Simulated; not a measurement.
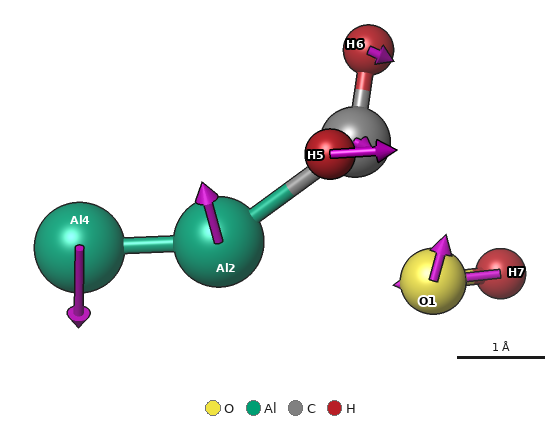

A relaxation of CH$_{3}$Al$_{2}$O (charge −1). The starting structure is drawn; purple arrows show the displacements, at their true length. The two geometries are superimposed by the best rigid fit.

The picture is a ball-and-stick view, seen at a tilt.



The calculation used RKS PBE-D4/def2-SVPD.

The input:
```yaml
crystal:
  periodic: [false, false, false]
  atoms:
    - {symbol: O, position_ang: [-0.132760, 0.416435, -1.472025]}
    - {symbol: Al, position_ang: [-0.404334, -1.329373, 0.349950]}
    - {symbol: C, position_ang: [0.434034, 0.514643, 0.394100]}
    - {symbol: Al, position_ang: [-0.833163, -2.629544, 1.225872]}
    - {symbol: H, position_ang: [1.419172, 0.010755, 0.487020]}
    - {symbol: H, position_ang: [0.358771, 1.287229, 1.167393]}
    - {symbol: H, position_ang: [-0.552018, 1.193148, -1.874320]}
basis:
  gaussian: {orbitals: def2-SVPD}
total_charge: -1
hamiltonian: {xc: pbe, dispersion: d4}
relax: {f_tol: 0.03, max_steps: 250}
```

Run as
```bash
dft run in.yaml --threads 2 --pin off --events-out ev --progress --plain --max-ram 4352MiB
```

What did the optimiser do to the structure, and how much energy did it gain?

Answer. The energy falls by 213.0 kcal/mol in 16 geometry steps. The largest force component goes from 19 to 0.027 eV/Å. The largest move after the best rigid fit is that of H7, 1.28 Å. By element the largest moves are H 1.28 Å, Al 1.26 Å, O 0.58 Å, C 0.27 Å. Near-neighbour distances that change, for instance: Al2–Al4 1.625 → 2.636 Å, O1–C3 1.953 → 1.456 Å, O1–Al2 2.538 → 2.946 Å, C3–H6 1.096 → 1.120 Å. New bonds form, among them: O1–C3 (1.95 → 1.46 Å). Bond angles that change, for instance: Al2–C3–H5 87.5° → 110.6°, Al2–C3–H6 129.0° → 109.8°, C3–Al2–Al4 145.6° → 134.6°. Among other motions, groups turn about Al2–C3 by about 155°.

A run of the calculation behind this (7 atoms in its input) took 41 s of wall time on 2 threads of Arm Neoverse V2. The host was shared, and the program was a development build.
